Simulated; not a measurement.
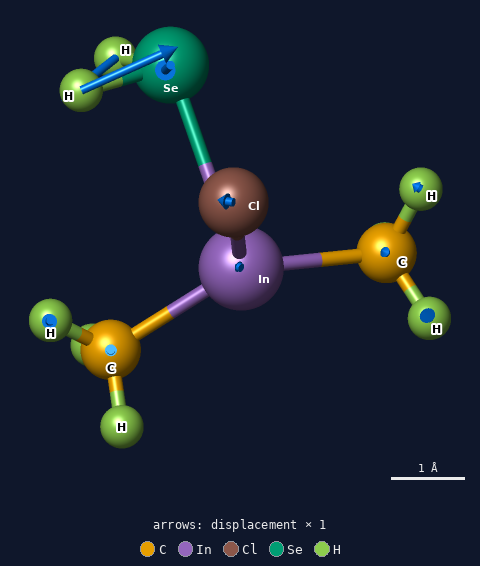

A relaxation of C2H8ClInSe. The starting structure is drawn; blue arrows show the displacements, at their true length. The two geometries are superimposed by the best rigid fit.

Style: ball-and-stick. Shown face on.

The start comes from PBE-D4/def2-SVP.

Method: RKS PBE0-D4/def2-TZVP. Settings: force threshold 0.005 eV/Å; at most 150 steps.

Q: Atoms of which element are displaced furthest, and by how much?

A: Hydrogen: up to 1.47 Å, against 0.66 Å for selenium.

Q: What happened in the run?

A: The energy falls by 0.074 eV in 45 accepted moves (51 points after the start). Largest force component: 0.54 eV/Å at the start, 0.0014 eV/Å at the end. The line search rejected the trial steps at points 3, 18, 19, 35, 36, 42 of the run, counted from 0. The forces were under the threshold at step 20 (counted from 0), but the run went on from there. The atom that moves furthest after the best rigid fit is an H atom (1.47 Å). Largest moves by element: H 1.47 Å, Se 0.66 Å, Cl 0.26 Å, C 0.14 Å, In 0.12 Å. Some distances before and after: Cl–In 2.445 → 2.410 Å, C–In 2.172 → 2.143 Å, H–Se 1.493 → 1.468 Å, C–H 1.106 → 1.090 Å. Among the angles between lasting bonds that change: In–Se–H 110.8° → 91.3°, Cl–In–Se 77.4° → 87.2°, In–Se–H 88.5° → 81.1°. Among other motions, groups turn about In–Se by about 75°.

Timing: the PBE0-D4/def2-TZVP relaxation behind this (13 atoms in its input) took 6.9 min on 4 threads of Arm Neoverse V1. Launch command: `dft run in.yaml --threads 4 --pin off --events-out ev --progress --plain --max-ram 11315MiB`. The host was shared, and the program was a development build.
